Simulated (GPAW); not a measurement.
## Hf2COS MXene monolayer in an electric field

How does Hf2COS MXene monolayer screen a perpendicular field?

Calculated with GPAW 26.7.0; GPAW, PAW setups; layer in a repeated cell with vacuum, relaxation of atoms and in-plane cell, in the first sound run; inputs show where later runs differ.

### 1. The starting structure

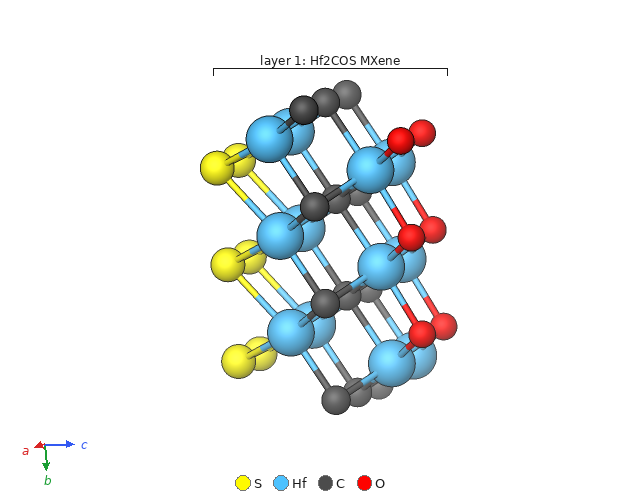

The starting structure, seen from the side, with the c axis across the page (sulfur yellow, hafnium blue, carbon dark grey, oxygen red). 2×3×1 cells are drawn. Some periodic images of atoms are drawn too.

The cell holds 5 atoms: 1 S, 2 Hf, 1 C and 1 O. Cell: a = 3.289 Å, b = 3.289 Å, c = 19.587 Å, α = 90.0°, β = 90.0°, γ = 120.0°. Vacuum lies along c.

### 2. Relaxation

Forces are removed first; all later runs use this geometry.

The input, run.py:

```python
import json
import numpy as np
from ase import Atoms
from ase.filters import FrechetCellFilter
from ase.optimize import BFGS
from gpaw import GPAW, PW

slab = Atoms(
    ['S', 'Hf', 'C', 'Hf', 'O'],
    positions=[
        [-0.00000, 1.89891, 7.00000],
        [1.64450, 0.94945, 8.81240],
        [0.00000, 0.00000, 10.11015],
        [-0.00000, 1.89891, 11.40790],
        [1.64450, 0.94945, 12.58662]],
    cell=[[3.289, 0.0, 0.0], [-1.6445, 2.84836, 0.0], [0.0, 0.0, 19.5866]],
    pbc=[True, True, True])

slab.calc = GPAW(mode=PW(600), xc='PBE', kpts={'size': (12, 12, 1), 'gamma': True},
                 occupations={'name': 'fermi-dirac', 'width': 0.05}, nbands='160%',
                 convergence={'density': 1e-05}, maxiter=200,
                 symmetry={'tolerance': 1e-3}, txt='slab.txt')
result = {}
# The in-plane cell is free; stress needs a cell that repeats along all three vectors
path = []
opt = BFGS(FrechetCellFilter(slab, mask=[1, 1, 0, 0, 0, 1]), maxstep=0.2)
opt.attach(lambda: path.append((slab.get_potential_energy(), slab.positions.tolist(), slab.get_forces().tolist())))
result['relaxed'] = bool(opt.run(fmax=0.02, steps=45))
result['path'] = path
result['cell'] = slab.cell.tolist()
print('in-plane lattice', slab.cell.cellpar().round(4)[[0, 1, 5]])
energy = slab.get_potential_energy()
fermi = slab.calc.get_fermi_level()
v = slab.calc.get_electrostatic_potential().mean((0, 1)) - fermi
n = slab.calc.get_pseudo_density().mean((0, 1))
L = slab.cell[2, 2]
z = np.arange(len(v)) * L / len(v)
low, high = slab.positions[:, 2].min(), slab.positions[:, 2].max()
below, above = np.interp([low - 4.8, high + 4.8], z, v)
slopes = [np.interp(x, z, np.gradient(v, z)) for x in (low - 4.8, high + 4.8)]
eps = np.array([[slab.calc.get_eigenvalues(k, s) for k in range(len(slab.calc.get_ibz_k_points()))]
                for s in range(slab.calc.get_number_of_spins())]) - fermi
top, bottom = eps[eps < 0].max(), eps[eps > 0].min()
dipole = slab.get_dipole_moment()[2]
print(f'energy {energy:.4f} eV, Fermi level {fermi:.4f} eV, dipole {dipole:.5f} e A')
print(f'potential 4.8 A off the faces, from the Fermi level: lower {below:.4f} eV, upper {above:.4f} eV')
print(f'slope of the potential there: lower {slopes[0]:.5f}, upper {slopes[1]:.5f} eV/A')
print(f'nearest levels on the mesh: {top:.4f} and {bottom:.4f} eV')
print('magnetic moment', round(slab.get_magnetic_moment(), 3))
result.update(energy=energy, fermi=fermi, dipole=dipole, below=below, above=above, slopes=slopes, edges=[top, bottom],
              z=z.tolist(), v=v.tolist(), n=n.tolist(), positions=slab.positions.tolist(),
              forces=slab.get_forces(apply_constraint=False).tolist(), moments=slab.get_magnetic_moments().tolist())
json.dump(result, open('result.json', 'w'))
```

The run is started by

```sh
$ OMP_NUM_THREADS=1 OPENBLAS_NUM_THREADS=1 python run.py
```

The program printed:

```text
Step          Energy          fmax
BFGS:    0      -41.400031        4.287720
BFGS:    1      -41.782963        2.016437
BFGS:    2      -41.955221        0.653164
BFGS:    3      -41.970046        0.498251
BFGS:    4      -42.037398        0.498190
BFGS:    5      -42.049791        0.399902
BFGS:    6      -42.065645        0.108263
BFGS:    7      -42.066665        0.056527
BFGS:    8      -42.067132        0.045720
BFGS:    9      -42.067891        0.033882
BFGS:   10      -42.068407        0.021185
BFGS:   11      -42.068513        0.008683
in-plane lattice [  3.3434   3.3434 120.    ]
energy -42.0660 eV, Fermi level 0.1482 eV, dipole 0.11056 e A
potential 4.8 A off the faces, from the Fermi level: lower 5.6169 eV, upper 5.1117 eV
slope of the potential there: lower 0.10551, upper 0.10605 eV/A
nearest levels on the mesh: -0.1200 and 0.0170 eV
magnetic moment 0.0
```

The job ended after 9.1 min (1 thread of AMD EPYC 7R13 (Zen 3), shared host; peak memory 0.45 GiB).

Numbers from this step:

```
dipole along the normal                    : 0.1106 e·Å
levels nearest the Fermi level on the mesh : -0.1200, 0.01701 eV from the Fermi level
```

The electrostatic potential energy of an electron (without an applied field's), less the Fermi level, planar mean oscillates, so the rows of the table below give means over windows of 1 Å about each position, cut where the curve ends. Its maxima inside the range that stand out by 2 % of the span (Å: eV): 7.9: -5.09, 9.6: -5.83, 10.6: -5.28. Its minima: 7.2: -16.1, 8.7: -20.5, 10.1: -9.53, 11.5: -21.1.

Electrostatic potential energy of an electron (without an applied field's), less the Fermi level, planar mean against z; means over each step:

```csv
z (Å),"electrostatic potential energy of an electron (without an applied field's), less the Fermi level, planar mean (eV)"
0,5.39
1,5.47
2,5.58
3,5.68
4,5.79
5,5.83
6,4.37
7,-9.67
8,-8.53
9,-15.5
10,-7.38
11,-12.4
12,-15.4
13,0.116
14,4.62
15,4.87
16,4.99
17,5.09
18,5.20
19,5.30
```

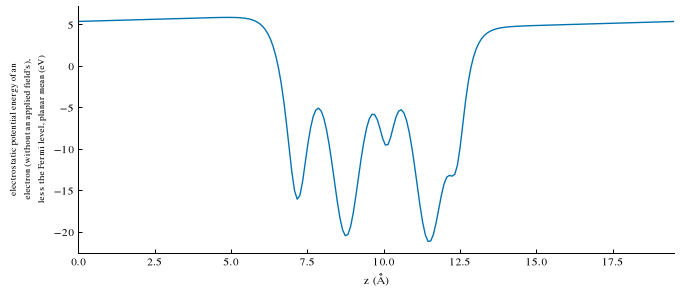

Electrostatic potential energy of an electron (without an applied field's), less the Fermi level, planar mean against z.

The pseudo valence density, planar mean by z:

```csv
z (Å),"pseudo valence density, planar mean (e/Å³)"
4,1.1e-4
6,0.0641
8,0.430
10,0.469
12,0.854
14,0.00589
16,8.8e-6
```

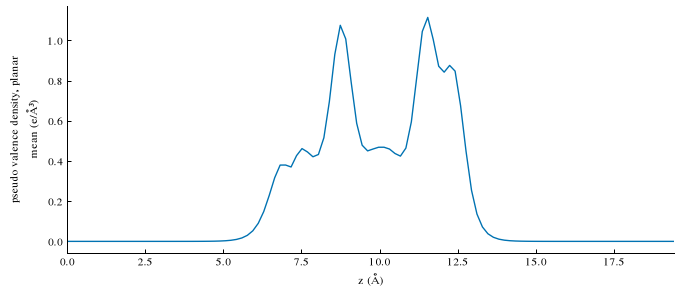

Pseudo valence density, planar mean against z.

The relaxation lowered the energy of the cell by 0.671 eV (energies extrapolated to zero smearing; the optimiser's log prints free energies). The largest force left on a free atom is 0.0087 eV/Å.

### 3. The slab's potential

With the geometry fixed, the planar mean of the potential gives the vacuum level on each side.

This step: GPAW, PAW setups; slab in vacuum (GPAW 26.7.0).

The cell differs from the one that the last finished run ended in (c 19.587 → 19.211 Å).

run.py, as its differences from that of step 2:

```diff
@@ -3,4 +3,2 @@
 from ase import Atoms
-from ase.filters import FrechetCellFilter
-from ase.optimize import BFGS
 from gpaw import GPAW, PW
@@ -10,23 +8,16 @@
     positions=[
-        [-0.00000, 1.89891, 7.00000],
-        [1.64450, 0.94945, 8.81240],
-        [0.00000, 0.00000, 10.11015],
-        [-0.00000, 1.89891, 11.40790],
-        [1.64450, 0.94945, 12.58662]],
-    cell=[[3.289, 0.0, 0.0], [-1.6445, 2.84836, 0.0], [0.0, 0.0, 19.5866]],
-    pbc=[True, True, True])
+        [-0.00000, 1.93033, 7.00000],
+        [1.67171, 0.96516, 8.59983],
+        [-0.00000, -0.00000, 9.92444],
+        [-0.00000, 1.93033, 11.30779],
+        [1.67171, 0.96516, 12.21068]],
+    cell=[[3.34342, 0.0, 0.0], [-1.67171, 2.89549, 0.0], [0.0, 0.0, 19.2107]],
+    pbc=[True, True, False])
 
-slab.calc = GPAW(mode=PW(600), xc='PBE', kpts={'size': (12, 12, 1), 'gamma': True},
+slab.calc = GPAW(mode=PW(500), xc='PBE', kpts={'size': (12, 12, 1), 'gamma': True},
                  occupations={'name': 'fermi-dirac', 'width': 0.05}, nbands='160%',
                  convergence={'density': 1e-05}, maxiter=200,
+                 poissonsolver={'dipolelayer': 'xy'},
                  symmetry={'tolerance': 1e-3}, txt='slab.txt')
 result = {}
-# The in-plane cell is free; stress needs a cell that repeats along all three vectors
-path = []
-opt = BFGS(FrechetCellFilter(slab, mask=[1, 1, 0, 0, 0, 1]), maxstep=0.2)
-opt.attach(lambda: path.append((slab.get_potential_energy(), slab.positions.tolist(), slab.get_forces().tolist())))
-result['relaxed'] = bool(opt.run(fmax=0.02, steps=45))
-result['path'] = path
-result['cell'] = slab.cell.tolist()
-print('in-plane lattice', slab.cell.cellpar().round(4)[[0, 1, 5]])
 energy = slab.get_potential_energy()
```

The program printed:

```text
energy -41.7100 eV, Fermi level 0.2726 eV, dipole 0.07349 e A
potential 4.8 A off the faces, from the Fermi level: lower 6.0288 eV, upper 4.6525 eV
slope of the potential there: lower 0.00008, upper 0.00031 eV/A
nearest levels on the mesh: -0.1144 and 0.0154 eV
magnetic moment 0.0
```

It took 59 s on 1 thread; peak memory 0.25 GiB.

Numbers from this step:

```
dipole along the normal                    : 0.07349 e·Å
levels nearest the Fermi level on the mesh : -0.1144, 0.01538 eV from the Fermi level
upper work function                        : 4.653 eV
lower work function                        : 6.029 eV
```

The electrostatic potential energy of an electron (without an applied field's), less the Fermi level, planar mean oscillates, so the rows of the table below give means over windows of 1 Å about each position, cut where the curve ends. Its maxima inside the range that stand out by 2 % of the span (Å: eV): 2.3: 6.03, 7.7: -5.08, 9.5: -5.81, 10.4: -5.28. Its minima: 7.0: -16.1, 8.6: -20.4, 9.9: -9.58, 11.3: -21.2.

The electrostatic potential energy of an electron (without an applied field's), less the Fermi level, planar mean by z; means over each step:

```csv
z (Å),"electrostatic potential energy of an electron (without an applied field's), less the Fermi level, planar mean (eV)"
0,5.77
1,6.03
2,6.03
3,6.03
4,6.02
5,5.92
6,3.25
7,-10.9
8,-10.3
9,-13.4
10,-7.26
11,-15.1
12,-13.1
13,2.05
14,4.56
15,4.65
16,4.65
17,4.65
18,4.65
19,4.77
```

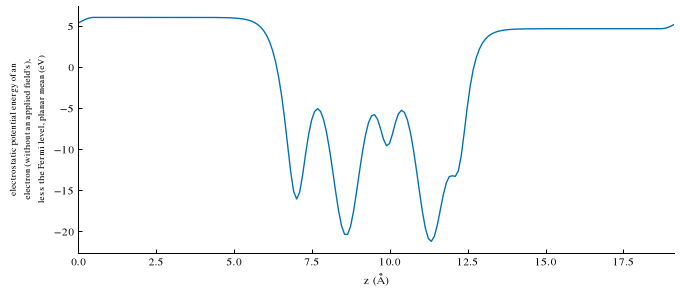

Electrostatic potential energy of an electron (without an applied field's), less the Fermi level, planar mean against z.

Table of pseudo valence density, planar mean by z:

```csv
z (Å),"pseudo valence density, planar mean (e/Å³)"
3,7.9e-6
4,1.7e-4
5,0.00426
6,0.108
7,0.383
8,0.499
9,0.691
10,0.467
11,0.794
12,0.861
13,0.116
14,0.00340
15,1.3e-4
16,6.5e-6
```

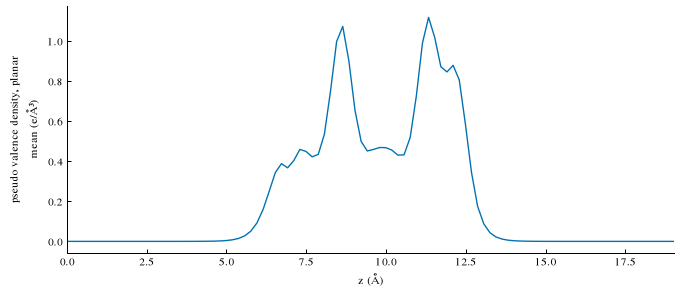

Pseudo valence density, planar mean against z.

Force by atom:

```csv
atom,x (eV/Å),y (eV/Å),z (eV/Å),size
S1,0.0000,0.0000,0.0124,0.0124
Hf2,0.0000,0.0000,-0.0272,0.0272
C3,0.0000,0.0000,0.0363,0.0363
Hf4,0.0000,0.0000,-0.0681,0.0681
O5,0.0000,0.0000,0.0859,0.0859
```

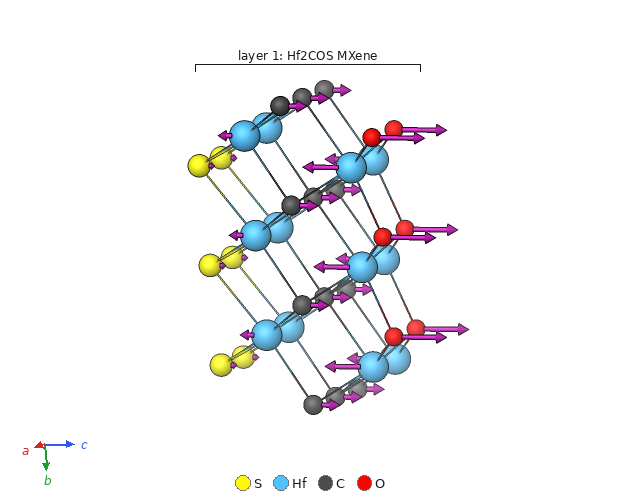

Force as arrows, the longest 0.0859 eV/Å. 2×3×1 cells are drawn. Some periodic images of atoms are drawn too.

The potential is flat to 3.1e-4 eV/Å where it is read, so the vacuum is wide enough.

### 4. In a field

A uniform field along the normal polarises the slab; the atoms stay fixed, so this is the electronic response alone.

run.py, as its differences from that of step 3:

```diff
@@ -4,2 +4,3 @@
 from gpaw import GPAW, PW
+from gpaw.external import ConstantElectricField
 
@@ -20,2 +21,3 @@
                  poissonsolver={'dipolelayer': 'xy'},
+                 external=ConstantElectricField(-0.2, [0, 0, 1]),
                  symmetry={'tolerance': 1e-3}, txt='slab.txt')
```

The program printed:

```text
energy -41.7022 eV, Fermi level 0.2983 eV, dipole 0.00290 e A
potential 4.8 A off the faces, from the Fermi level: lower 5.3291 eV, upper 5.2741 eV
slope of the potential there: lower 0.00009, upper 0.00032 eV/A
nearest levels on the mesh: -0.1046 and 0.0120 eV
magnetic moment 0.0
```

Wall time 4.5 min (1 thread); peak memory 0.54 GiB.

This step gave:

```
dipole along the normal                                         : 0.002898 e·Å
levels nearest the Fermi level on the mesh                      : -0.1046, 0.01203 eV from the Fermi level
potential below the slab, the applied field's own ramp left out : 5.329 eV from the Fermi level
potential above the slab, the applied field's own ramp left out : 5.274 eV from the Fermi level
```

The electrostatic potential energy of an electron (without an applied field's), less the Fermi level, planar mean oscillates, so the rows of the table below give means over windows of 1 Å about each position, cut where the curve ends. Its maxima inside the range that stand out by 2 % of the span (Å: eV): 7.7: -5.44, 9.5: -5.82, 10.4: -5.13. Its minima: 7.0: -16.6, 8.6: -20.6, 9.9: -9.53, 11.3: -20.9.

Table of electrostatic potential energy of an electron (without an applied field's), less the Fermi level, planar mean by z; means over each step:

```csv
z (Å),"electrostatic potential energy of an electron (without an applied field's), less the Fermi level, planar mean (eV)"
0,5.32
1,5.33
2,5.33
3,5.33
4,5.33
5,5.22
6,2.60
7,-11.4
8,-10.7
9,-13.5
10,-7.18
11,-14.8
12,-12.7
13,2.62
14,5.18
15,5.27
16,5.27
17,5.27
18,5.27
19,5.28
```

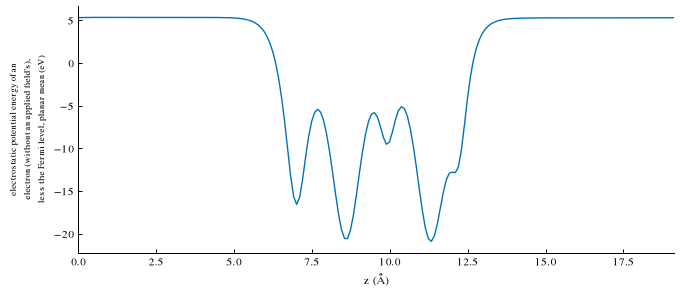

Electrostatic potential energy of an electron (without an applied field's), less the Fermi level, planar mean, plotted against z.

Force by atom:

```csv
atom,x (eV/Å),y (eV/Å),z (eV/Å),size
S1,0.000,0.000,0.035,0.035
Hf2,0.000,0.000,-0.081,0.081
C3,0.000,0.000,0.095,0.095
Hf4,0.000,0.000,-0.181,0.181
O5,0.000,0.000,0.173,0.173
```

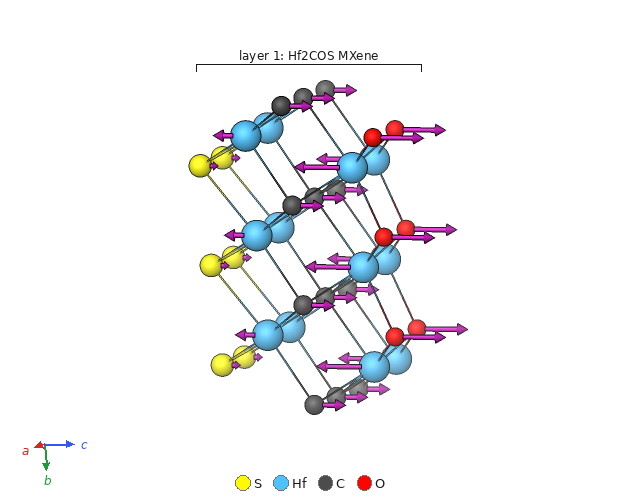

Force as arrows, the longest 0.181 eV/Å. 2×3×1 cells are drawn. Some periodic images of atoms are drawn too.

The dipole is now 0.00290 e Å, against 0.073 in the run without a field.

### 5. Field on

run.py, as its differences from that of step 4:

```diff
@@ -21,3 +21,3 @@
                  poissonsolver={'dipolelayer': 'xy'},
-                 external=ConstantElectricField(-0.2, [0, 0, 1]),
+                 external=ConstantElectricField(-0.1, [0, 0, 1]),
                  symmetry={'tolerance': 1e-3}, txt='slab.txt')
```

The program printed:

```text
energy -41.7043 eV, Fermi level 0.2857 eV, dipole 0.03825 e A
potential 4.8 A off the faces, from the Fermi level: lower 5.6786 eV, upper 4.9628 eV
slope of the potential there: lower 0.00009, upper 0.00031 eV/A
nearest levels on the mesh: -0.1094 and 0.0137 eV
magnetic moment 0.0
```

Run time: 3.6 min. Hardware: 1 thread; peak memory 0.54 GiB.

This step gave:

* dipole along the normal: 0.03825 e·Å
* levels nearest the Fermi level on the mesh: -0.1094, 0.01373 eV from the Fermi level
* potential below the slab, the applied field's own ramp left out: 5.679 eV from the Fermi level
* potential above the slab, the applied field's own ramp left out: 4.963 eV from the Fermi level

The electrostatic potential energy of an electron (without an applied field's), less the Fermi level, planar mean oscillates, so the rows of the table below give means over windows of 1 Å about each position, cut where the curve ends. Its maxima inside the range that stand out by 2 % of the span (Å: eV): 7.7: -5.26, 9.5: -5.81, 10.4: -5.20. Its minima: 7.0: -16.3, 8.6: -20.5, 9.9: -9.55, 11.3: -21.1.

Table of electrostatic potential energy of an electron (without an applied field's), less the Fermi level, planar mean by z; means over each step:

```csv
z (Å),"electrostatic potential energy of an electron (without an applied field's), less the Fermi level, planar mean (eV)"
0,5.54
1,5.68
2,5.68
3,5.68
4,5.67
5,5.57
6,2.92
7,-11.1
8,-10.5
9,-13.4
10,-7.22
11,-14.9
12,-12.9
13,2.34
14,4.87
15,4.96
16,4.96
17,4.96
18,4.96
19,5.03
```

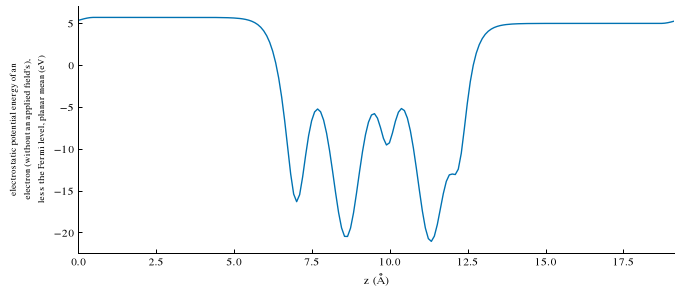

Electrostatic potential energy of an electron (without an applied field's), less the Fermi level, planar mean against z.

Force by atom:

```csv
atom,x (eV/Å),y (eV/Å),z (eV/Å),size
S1,0.000,0.000,0.024,0.024
Hf2,0.000,0.000,-0.054,0.054
C3,0.000,0.000,0.066,0.066
Hf4,0.000,0.000,-0.125,0.125
O5,0.000,0.000,0.130,0.130
```

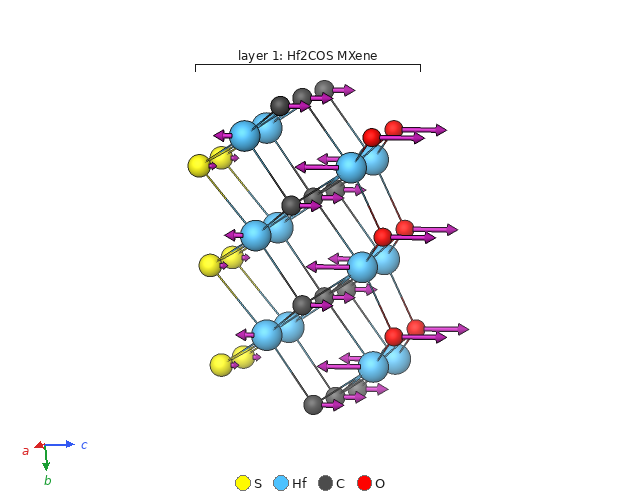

Force as arrows, the longest 0.130 eV/Å. 2×3×1 cells are drawn. Some periodic images of atoms are drawn too.

The dipole is now 0.0383 e Å, against 0.073 in the run without a field.

### 6. Field on

run.py, as its differences from that of step 5:

```diff
@@ -21,3 +21,3 @@
                  poissonsolver={'dipolelayer': 'xy'},
-                 external=ConstantElectricField(-0.1, [0, 0, 1]),
+                 external=ConstantElectricField(-0.05, [0, 0, 1]),
                  symmetry={'tolerance': 1e-3}, txt='slab.txt')
```

The program printed:

```text
energy -41.7067 eV, Fermi level 0.2792 eV, dipole 0.05592 e A
potential 4.8 A off the faces, from the Fermi level: lower 5.8536 eV, upper 4.8075 eV
slope of the potential there: lower 0.00009, upper 0.00031 eV/A
nearest levels on the mesh: -0.1119 and 0.0146 eV
magnetic moment 0.0
```

Elapsed: 3.5 min, on 1 thread; peak memory 0.54 GiB.

(Part 1 of 2 ends here.)

[Logs are printed without paths, hosts, clocks, repeated set-up lines and the standing remarks that a program may print on its own settings, such as how far it seeks lower states.]

[Hosts, paths, dates, database ids (printed as entryN), source tags and the programs' standing remarks are cut or masked in the printed files.]
